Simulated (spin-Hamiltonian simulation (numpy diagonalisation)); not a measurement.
# Zeeman diagram of Rh²⁺

Levels of a spin Hamiltonian for Rh²⁺ with the field along z. Spin S = 1/2; g⊥ = 2.4331 and g∥ = 1.9839; A⊥(¹⁰³Rh) = −12.9 MHz and A∥(¹⁰³Rh) = −35.8 MHz.

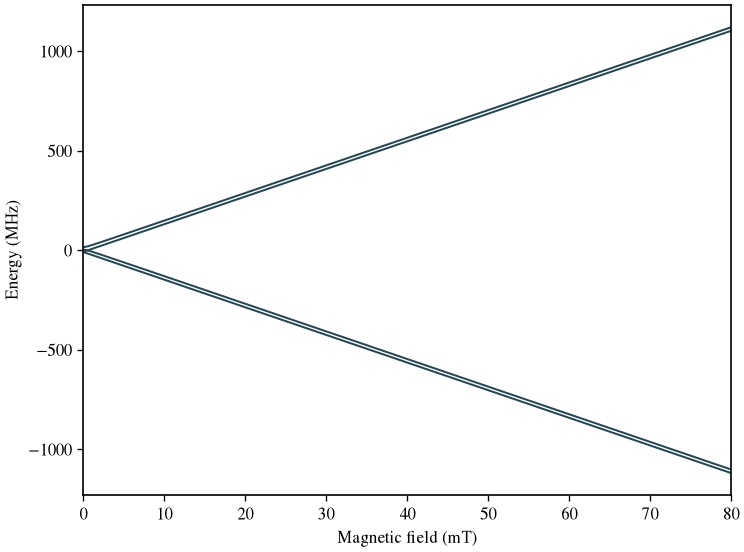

The diagram has 4 levels: 2S + 1 = 2 for the electron spin times 2I + 1 = 2 for the ¹⁰³Rh nucleus. At zero field they fall into three groups between 0 and 24.4 MHz above the lowest. The splitting comes from the hyperfine coupling alone. Towards strong fields the slopes approach ±g μ_B/2h = ±13.9 GHz/T. Within each bundle neighbouring levels end up about |A|/2 = 17.9 MHz apart, with A the hyperfine coupling along z.

Unless a measurement is named, the values are calculated.
